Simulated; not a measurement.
# WSeS and WTeS side by side

WSeS and WTeS in single layers of one structure, both calculated with the PBE functional. They differ in one element alone, Se and Te, which stand in one column of the periodic table. Each panel has its zero at its own valence-band top.

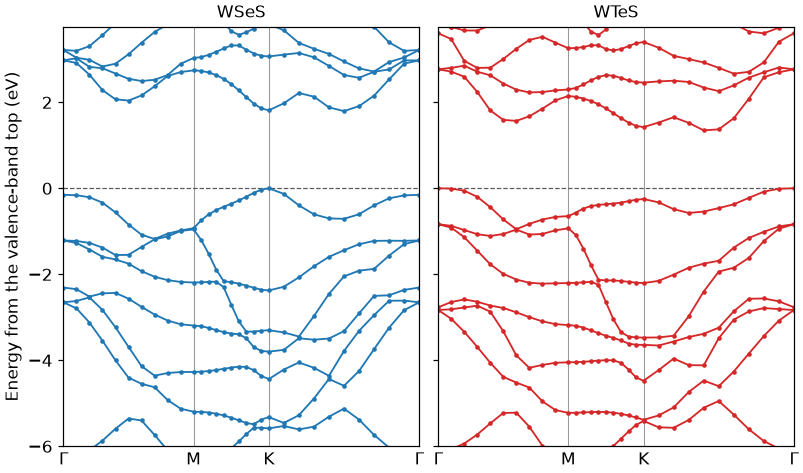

```
compound  a (Å)  gap on the path (eV)      kind  valence top                               conduction bottom
    WSeS   3.22                  1.79  indirect            K  between K and Γ (about 50 % of the way from K)
    WTeS   3.33                  1.35  indirect            Γ  between K and Γ (about 40 % of the way from K)
```

From WSeS to WTeS the gap falls, from 1.79 to 1.35 eV. Both gaps are indirect on this path. Spin–orbit coupling is left out, which matters most for the heaviest of them.

Run times and hardware (SCF and bands, PBE, 3 atoms, cutoff 420 eV), all on 4 threads of Arm Neoverse V2, shared host:

| formula | k-mesh | wall time |
| --- | --- | --- |
| WSeS | 9×9×1 | 4.7 s |
| TeWS | 6×6×1 | 4 s |
